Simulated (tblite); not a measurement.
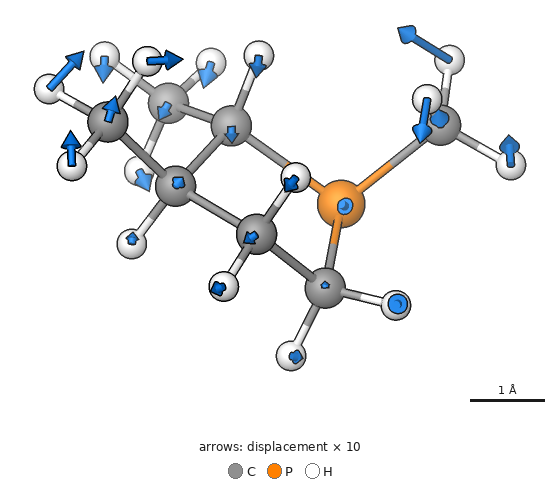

This is a relaxation of C₇H₁₅P. The starting structure is drawn; blue arrows show the displacements, magnified 10 times. The two geometries are superimposed by the best rigid fit.

The picture is a ball-and-stick view, seen from a free direction.

These are results of tblite 0.8.0, GFN2-xTB geometry optimisation, gas phase, not measurements. 

### Describe the change and its energy.

An H atom moves most after the best rigid fit: 0.11 Å. By element the largest moves are H 0.11 Å, C 0.04 Å, P 0.03 Å. Near-neighbour distances that change, for instance: C–P 1.829 → 1.855 Å, C–C 1.549 → 1.528 Å, C–P 1.859 → 1.869 Å, C–H 1.107 → 1.097 Å. Among the angles between lasting bonds that change: C–C–H 110.5° → 113.1°, C–C–H 112.7° → 110.5°, C–C–H 110.5° → 108.4°. Over 52 geometry steps the energy falls by 1.84 kcal/mol.

The GFN2-xTB geometry optimisation behind this (23 atoms in its input) needed 0.41 s of wall time on one thread of Arm Neoverse V1, with a peak memory of 0.18 GiB. The host was shared, so the time is rough.
